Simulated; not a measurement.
**CH₄ClFSn with the probe Br-: a probe moved round a molecule**

Aim: map the energy of CH₄ClFSn (SMILES [CH3][SnH]([F])[Cl]) with the probe Br- over two coordinates, and find its wells, ridges and stiffness.

Program: an electronic-structure code. Level of theory: RHF/def2-SVPD. These are calculated values, not measurements.

## (1) Starting geometry

SMILES `[CH3][SnH]([F])[Cl]`, 8 atoms, charge 0, spin multiplicity 1.

Atoms are counted from 1 here; the program's logs count them from 0.

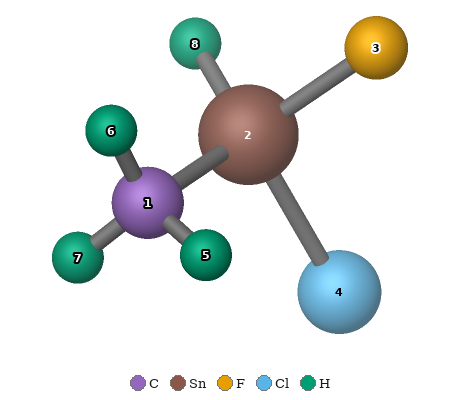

The starting geometry (carbon purple, tin brown, fluorine amber, chlorine blue, hydrogen teal); atoms are numbered from 1 in the order of the file.

Geometry (Å):

```xyz
8

C    -0.28032    1.16531    0.19158
Sn    0.29807   -0.82641   -0.34584
F     1.85592   -1.25538    0.79893
Cl   -1.41754   -2.31879    0.36032
H    -0.48309    1.17287    1.27741
H     0.54380    1.86225   -0.04432
H    -1.19296    1.44653   -0.36348
H     0.76832   -1.30360   -1.93039
```

This geometry comes from a loose relaxation at PBE in a small basis, which is not shown.

## (2) Relaxing the molecule

input.yaml reads:

```yaml
crystal:
  periodic: [false, false, false]
  atoms:
    - { symbol: C, position_ang: [-0.280323, 1.165312, 0.191579] }
    - { symbol: Sn, position_ang: [0.298068, -0.826409, -0.345844] }
    - { symbol: F, position_ang: [1.855922, -1.255383, 0.798926] }
    - { symbol: Cl, position_ang: [-1.417537, -2.318785, 0.360318] }
    - { symbol: H, position_ang: [-0.483086, 1.172874, 1.277407] }
    - { symbol: H, position_ang: [0.543797, 1.862255, -0.044316] }
    - { symbol: H, position_ang: [-1.192964, 1.446531, -0.363484] }
    - { symbol: H, position_ang: [0.768324, -1.303596, -1.930385] }
basis:
  gaussian: { orbitals: def2-SVPD }
hamiltonian:
  xc: hf
output:
  forces: true
relax:
  f_tol: 0.003
  max_steps: 120
```

On the command line:

```bash
> dft run input.yaml --threads 1 --pin off --max-ram 2560MiB --backend cpu --events-out ev --progress --plain --runs-dir out
```

The log of the run:

```text
Warning: RAYON_NUM_THREADS=1 ignored (pool sized by the plan → 1); use --threads N
The last accepted step is kept in <dir> (removed where the run ends without a failure and the disk answers)
Engine: dft, aarch64-unknown-linux-gnu
Functional definition: HF
  exchange = exact_x
  correlation = 0
1510 factors; integrals over basis functions are off by at most 2.0e-4 eV
mean field evaluation 1: about -22100.9292 eV, gradient 3.7e1 eV
mean field evaluation 2: about -22100.9989 eV, gradient 3.7e1 eV
mean field evaluation 4: about -22104.1344 eV, gradient 3.0e0 eV
mean field evaluation 8: about -22104.1787 eV, gradient 6.2e-2 eV
mean field -22104.17868810 eV, -812.3135840374 hartree, gradient 2.5e-5 eV, S^2 0.000000; 0 other end points of the search recorded, 0 dependent functions left out
the calculation of the forces begins
reference -22104.17868810 eV, -812.3135840374 hartree; 29, 29 occupied and 105, 105 virtual orbitals, 1510 factors
relax step   1: F+E_penalty+E_count = -22104.17868810 eV  Δ(F+E_penalty+E_count) = +0.000e0 eV  max|allowed force component| = 9.393e-1 eV/Å  Δτ_max = 0.0000 Å  (35 SCF iters, accepted)
these checks for a lower state are left out or cut short: starts, cluster_reference, orbital_swaps, neighbouring_geometries, increment
1510 factors; integrals over basis functions are off by at most 2.1e-4 eV
mean field evaluation 16: about -22104.2321 eV, gradient 6.5e-4 eV
mean field -22104.23215726 eV, -812.3155489928 hartree, gradient 7.1e-5 eV, S^2 0.000000; 0 other end points of the search recorded, 0 dependent functions left out
the calculation of the forces begins
reference -22104.23215726 eV, -812.3155489928 hartree; 29, 29 occupied and 105, 105 virtual orbitals, 1510 factors
relax step   2: F+E_penalty+E_count = -22104.23215726 eV  Δ(F+E_penalty+E_count) = -5.347e-2 eV  max|allowed force component| = 3.855e-1 eV/Å  Δτ_max = 0.0661 Å  (33 SCF iters, accepted)
these checks for a lower state are left out or cut short: starts, cluster_reference, orbital_swaps, neighbouring_geometries, increment
1510 factors; integrals over basis functions are off by at most 2.1e-4 eV
mean field -22104.23869736 eV, -812.3157893370 hartree, gradient 7.1e-5 eV, S^2 0.000000; 0 other end points of the search recorded, 0 dependent functions left out
the calculation of the forces begins
reference -22104.23869736 eV, -812.3157893370 hartree; 29, 29 occupied and 105, 105 virtual orbitals, 1510 factors
relax step   3: F+E_penalty+E_count = -22104.23869736 eV  Δ(F+E_penalty+E_count) = -6.540e-3 eV  max|allowed force component| = 1.006e-1 eV/Å  Δτ_max = 0.0253 Å  (34 SCF iters, accepted)
these checks for a lower state are left out or cut short: starts, cluster_reference, orbital_swaps, neighbouring_geometries, increment
1510 factors; integrals over basis functions are off by at most 2.1e-4 eV
mean field evaluation 32: about -22104.2392 eV, gradient 1.4e-5 eV
mean field -22104.23923614 eV, -812.3158091368 hartree, gradient 7.1e-5 eV, S^2 0.000000; 0 other end points of the search recorded, 0 dependent functions left out
the calculation of the forces begins
reference -22104.23923614 eV, -812.3158091368 hartree; 29, 29 occupied and 105, 105 virtual orbitals, 1510 factors
relax step   4: F+E_penalty+E_count = -22104.23923614 eV  Δ(F+E_penalty+E_count) = -5.388e-4 eV  max|allowed force component| = 3.228e-2 eV/Å  Δτ_max = 0.0104 Å  (34 SCF iters, accepted)
these checks for a lower state are left out or cut short: starts, cluster_reference, orbital_swaps, neighbouring_geometries, increment
1510 factors; integrals over basis functions are off by at most 2.1e-4 eV
mean field -22104.23945172 eV, -812.3158170591 hartree, gradient 7.1e-5 eV, S^2 0.000000; 0 other end points of the search recorded, 0 dependent functions left out
the calculation of the forces begins
reference -22104.23945172 eV, -812.3158170591 hartree; 29, 29 occupied and 105, 105 virtual orbitals, 1510 factors
relax step   5: F+E_penalty+E_count = -22104.23945172 eV  Δ(F+E_penalty+E_count) = -2.156e-4 eV  max|allowed force component| = 7.292e-3 eV/Å  Δτ_max = 0.0041 Å  (34 SCF iters, accepted)
these checks for a lower state are left out or cut short: starts, cluster_reference, orbital_swaps, neighbouring_geometries, increment
1510 factors; integrals over basis functions are off by at most 2.1e-4 eV
mean field -22104.23946068 eV, -812.3158173883 hartree, gradient 7.1e-5 eV, S^2 0.000000; 0 other end points of the search recorded, 0 dependent functions left out
the calculation of the forces begins
reference -22104.23946068 eV, -812.3158173883 hartree; 29, 29 occupied and 105, 105 virtual orbitals, 1510 factors
relax step   6: F+E_penalty+E_count = -22104.23946068 eV  Δ(F+E_penalty+E_count) = -8.957e-6 eV  max|allowed force component| = 2.517e-3 eV/Å  Δτ_max = 0.0045 Å  (34 SCF iters, accepted)
these checks for a lower state are left out or cut short: starts, cluster_reference, orbital_swaps, neighbouring_geometries, increment
1510 factors; integrals over basis functions are off by at most 2.1e-4 eV
mean field -22104.23946251 eV, -812.3158174555 hartree, gradient 7.1e-5 eV, S^2 0.000000; 0 other end points of the search recorded, 0 dependent functions left out
the calculation of the forces begins
reference -22104.23946251 eV, -812.3158174555 hartree; 29, 29 occupied and 105, 105 virtual orbitals, 1510 factors
relax step   7: F+E_penalty+E_count = -22104.23946251 eV  Δ(F+E_penalty+E_count) = -1.829e-6 eV  max|allowed force component| = 3.497e-3 eV/Å  Δτ_max = 0.0032 Å  (34 SCF iters, accepted)
these checks for a lower state are left out or cut short: starts, cluster_reference, orbital_swaps, neighbouring_geometries, increment
1510 factors; integrals over basis functions are off by at most 2.1e-4 eV
mean field -22104.23942271 eV, -812.3158159931 hartree, gradient 7.1e-5 eV, S^2 0.000000; 0 other end points of the search recorded, 0 dependent functions left out
the calculation of the forces begins
reference -22104.23942271 eV, -812.3158159931 hartree; 29, 29 occupied and 105, 105 virtual orbitals, 1510 factors
relax step   8: F+E_penalty+E_count = -22104.23942271 eV  Δ(F+E_penalty+E_count) = +3.979e-5 eV  max|allowed force component| = 2.357e-2 eV/Å  Δτ_max = 0.0027 Å  (34 SCF iters, rejected (line search))
these checks for a lower state are left out or cut short: starts, cluster_reference, orbital_swaps, neighbouring_geometries, increment
1510 factors; integrals over basis functions are off by at most 2.1e-4 eV
mean field evaluation 64: about -22104.2383 eV, gradient 7.3e-1 eV
mean field -22104.23946484 eV, -812.3158175411 hartree, gradient 7.1e-5 eV, S^2 0.000000; 0 other end points of the search recorded, 0 dependent functions left out
the calculation of the forces begins
reference -22104.23946484 eV, -812.3158175411 hartree; 29, 29 occupied and 105, 105 virtual orbitals, 1510 factors
relax step   9: F+E_penalty+E_count = -22104.23946484 eV  Δ(F+E_penalty+E_count) = -2.330e-6 eV  max|allowed force component| = 4.876e-4 eV/Å  Δτ_max = 0.0008 Å  (34 SCF iters, accepted)
1510 factors; integrals over basis functions are off by at most 2.1e-4 eV
mean field -22104.23946484 eV, -812.3158175411 hartree, gradient 7.1e-5 eV, S^2 0.000000; 1 other end points of the search recorded, 0 dependent functions left out
the calculation of the forces begins
reference -22104.23946484 eV, -812.3158175411 hartree; 29, 29 occupied and 105, 105 virtual orbitals, 1510 factors
Total energy: -22104.23946484 eV, -812.3158175411 hartree
Atom 0 at    -0.273545     1.153785     0.185634 Å, force    -0.000077    -0.000312    -0.000093 eV/Å
Atom 1 at     0.300883    -0.830476    -0.328030 Å, force     0.000110     0.000488     0.000066 eV/Å
Atom 2 at     1.808149    -1.269249     0.788938 Å, force     0.000108     0.000061     0.000121 eV/Å
Atom 3 at    -1.386077    -2.330779     0.356678 Å, force    -0.000180    -0.000170    -0.000063 eV/Å
Atom 4 at    -0.468732     1.191970     1.256209 Å, force     0.000145     0.000054    -0.000015 eV/Å
Atom 5 at     0.529793     1.847841    -0.058904 Å, force    -0.000016    -0.000095     0.000048 eV/Å
Atom 6 at    -1.175777     1.437463    -0.354422 Å, force     0.000018     0.000039    -0.000011 eV/Å
Atom 7 at     0.757509    -1.257755    -1.901902 Å, force    -0.000109    -0.000065    -0.000053 eV/Å
Dipole moment:    -0.134864     0.716376    -0.486197 e Å
```

Run time: 1.9 min. Hardware: 1 thread of Arm Neoverse N1, shared host; peak memory 0.34 GiB.

Step by step:

```csv
step,energy from step 1 (eV),largest force component (eV/Å)
1,0.0000,0.9393
2,-0.0535,0.3855
3,-0.0600,0.1006
4,-0.0605,0.0323
5,-0.0608,0.0073
6,-0.0608,0.0025
7,-0.0608,0.0035
8,-0.0607,0.0236
9,-0.0608,0.0005
```

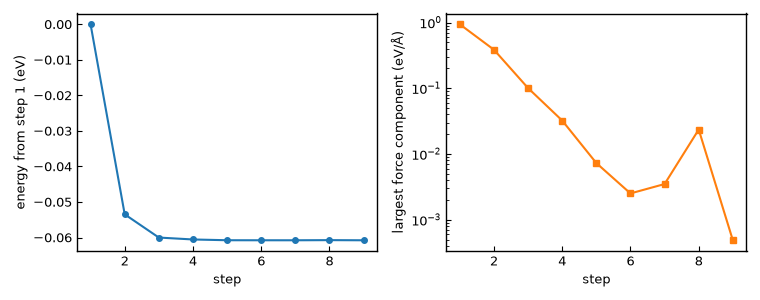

Energy and largest force along the relaxation.

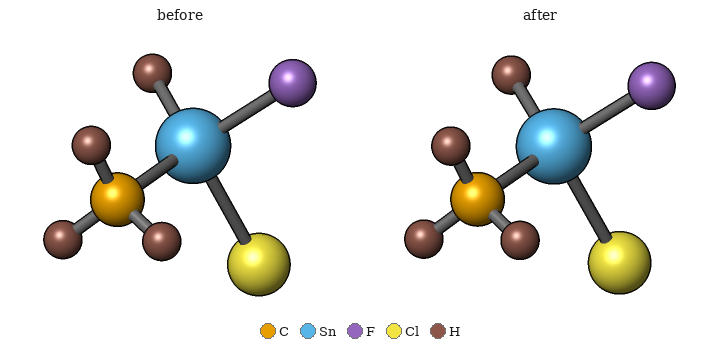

Before and after, at one scale.

Close pairs (by a distance rule), those that changed most:

| bond | before (Å) | after (Å) | change (Å) |
| --- | --- | --- | --- |
| Sn2–F3 | 1.980 | 1.927 | -0.054 |
| Sn2–H8 | 1.720 | 1.694 | -0.027 |
| Sn2–Cl4 | 2.381 | 2.359 | -0.022 |
| C1–H5 | 1.105 | 1.089 | -0.016 |
| C1–H7 | 1.105 | 1.089 | -0.015 |
| C1–H6 | 1.105 | 1.089 | -0.015 |
| C1–Sn2 | 2.143 | 2.129 | -0.014 |

## (3) Reference: Br− by itself, as typed

input.yaml reads:

```yaml
crystal:
  periodic: [false, false, false]
  atoms:
    - { symbol: Br, position_ang: [0.0, 0.0, 0.0] }
total_charge: -1
basis:
  gaussian: { orbitals: def2-SVPD }
hamiltonian:
  xc: hf
```

On the command line:

```bash
> dft run input.yaml --threads 1 --pin off --max-ram 2560MiB --backend cpu --events-out ev --progress --plain --runs-dir out
```

The log of the run:

```text
Warning: RAYON_NUM_THREADS=1 ignored (pool sized by the plan → 1); use --threads N
[... 4 set-up lines as earlier in the session ...]
276 factors; integrals over basis functions are off by at most 5.7e-5 eV
mean field evaluation 1: about -69992.2971 eV, gradient 1.3e1 eV
mean field evaluation 2: about -69992.3068 eV, gradient 1.3e1 eV
mean field evaluation 4: about -69992.5089 eV, gradient 2.7e-1 eV
mean field evaluation 8: about -69992.5098 eV, gradient 5.6e-4 eV
mean field -69992.50980079 eV, -2572.1772925519 hartree, gradient 9.8e-6 eV, S^2 0.000000; 0 other end points of the search recorded, 0 dependent functions left out
reference -69992.50980079 eV, -2572.1772925519 hartree; 18, 18 occupied and 23, 23 virtual orbitals, 276 factors
Total energy: -69992.50980079 eV, -2572.1772925519 hartree
```

Wall time 0.25 s (1 thread of Arm Neoverse N1, shared host); peak memory 0.063 GiB.

(Continued in part 2 of 2.)
